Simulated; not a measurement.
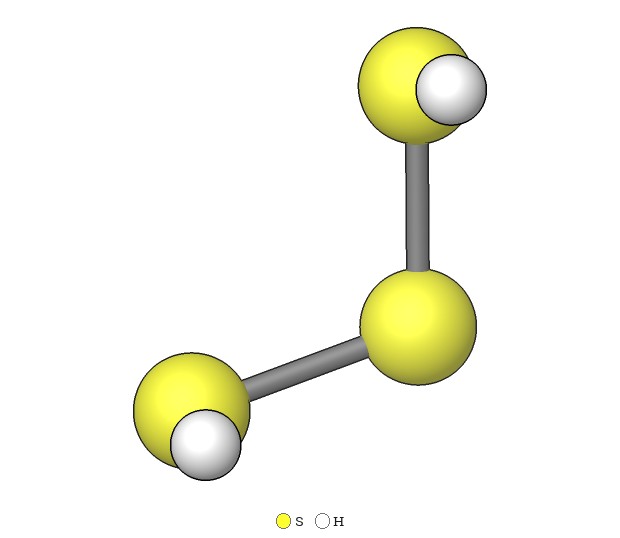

Rendered structure (ball-and-stick style).

Computed geometry: PBE0-D4/def2-TZVP optimisation. No frequency run is at hand to confirm it as a minimum.

Give the formula.

Answer. H₂S₃, 5 atoms: 2 hydrogen and 3 sulfur.

Which point group does it belong to?

Answer. Cs.

How many atoms are distinct by symmetry?

Answer. 3: 2 S, 1 S, 2 H.

Count the bonded pairs by element.

Answer. 2 S–S, 2 S–H.

Give a SMILES string for it.

Answer. SSS

Timing: the PBE0-D4/def2-TZVP relaxation behind this (5 atoms in its input) took 9.5 s on 2 threads of Arm Neoverse V2. The host was shared with other jobs. The program was a development build.
